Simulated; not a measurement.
# C2O2W (charge +2): single-point calculation

System: C2O2W, charge +2, multiplicity 3.
Method: UKS PBE-D4/def2-TZVPP.

The geometry comes from this level: PBE0-D4/def2-TZVPP.

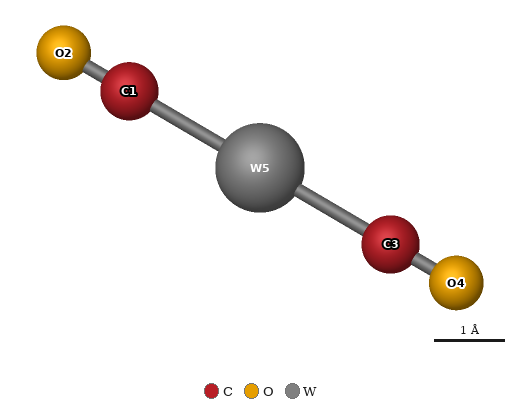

Figure 1. The structure (ball-and-stick view, seen at an oblique angle; atoms are numbered from 1 in the order of the input). Sticks mark near contacts. Bond lengths as drawn: C–O 1.11 Å and C–W 2.21 Å.

### The input
```yaml
crystal:
  periodic: [false, false, false]
  atoms:
    - { symbol: C, position_ang: [0.00070599, 0.00046959, -2.20823625] }
    - { symbol: O, position_ang: [-0.00046418, -0.00030871, -3.31874308] }
    - { symbol: C, position_ang: [-0.00070599, -0.00046959, 2.20823625] }
    - { symbol: O, position_ang: [0.00046418, 0.00030871, 3.31874308] }
    - { symbol: W, position_ang: [0.0, 0.0, 0.0] }
magnetization:
  spin_polarized: true
  initial_magnetization: 2
total_charge: 2
basis:
  gaussian: { orbitals: def2-TZVPP }
hamiltonian:
  xc: pbe
  dispersion: d4
```

Launched with:
```bash
dft run input.yaml --threads 4 --pin off --max-ram 10240MiB --backend cpu --events-out ev --progress --plain --runs-dir out
```

### What the program printed
```
Engine: dft, x86_64-unknown-linux-gnu
Functional definition: PBE
  parameter kappa = 0.804
  parameter beta = 0.06672455060314922
  exchange = pbe_x(kappa = kappa, mu = beta*pi^2/3)
  correlation = pbe_c(beta = beta)
997 factors; their error is unknown
mean field evaluation 1: about -7883.6922 eV, gradient 1.3e2 eV
mean field evaluation 2: about -6826.7174 eV, gradient 3.6e2 eV
mean field evaluation 4: about -7960.7509 eV, gradient 2.4e1 eV
mean field evaluation 8: about -7965.3205 eV, gradient 3.3e0 eV
mean field evaluation 16: about -7965.3869 eV, gradient 2.2e-1 eV
mean field evaluation 32: about -7965.5259 eV, gradient 4.5e-5 eV
mean field evaluation 64: about -7965.0592 eV, gradient 1.7e0 eV
mean field evaluation 96: about -7965.0712 eV, gradient 2.4e-2 eV
mean field evaluation 128: about -7965.4694 eV, gradient 1.5e-1 eV
mean field evaluation 160: about -7965.4661 eV, gradient 8.7e-2 eV
mean field evaluation 192: about -7965.4780 eV, gradient 4.1e-1 eV
mean field evaluation 224: about -7965.5259 eV, gradient 1.9e-4 eV
mean field evaluation 256: about -7965.5363 eV, gradient 1.2e-4 eV
mean field evaluation 288: about -7965.5259 eV, gradient 5.0e-6 eV
mean field evaluation 320: about -7965.5259 eV, gradient 1.1e-4 eV
mean field evaluation 352: about -7965.5363 eV, gradient 3.2e-2 eV
mean field evaluation 384: about -7965.5360 eV, gradient 1.4e-1 eV
mean field -7965.53632807 eV, -292.7280608222 hartree, gradient 4.5e-6 eV, S^2 2.892975; 14 other end points of the search recorded, 0 dependent functions left out
reference -7965.53636715 eV, -292.7280622583 hartree; 21, 19 occupied and 159, 161 virtual orbitals, 997 factors
Total energy: -7965.61947552 eV, -292.7311164344 hartree
```

### Results in brief

```json
{"quantity": "outcome", "value": "converged"}
{"quantity": "total energy", "value": "−7965.6195 eV"}
{"quantity": "mean-field energy", "value": "−7965.5364 eV"}
{"quantity": "⟨S²⟩", "value": "2.893"}
{"quantity": "SCF solution under orbital rotations", "value": "stable"}
{"quantity": "hardware", "value": "4 threads of Intel Xeon @ 2.50GHz (Skylake/Cascade Lake), 32 GiB of memory available, shared host"}
{"quantity": "wall time", "value": "3.4 min (CPU time 13 min)"}
{"quantity": "peak memory", "value": "0.49 GiB"}
```

⟨S²⟩ is 2.89 against 2.00 for a pure state: the solution is spin-contaminated.
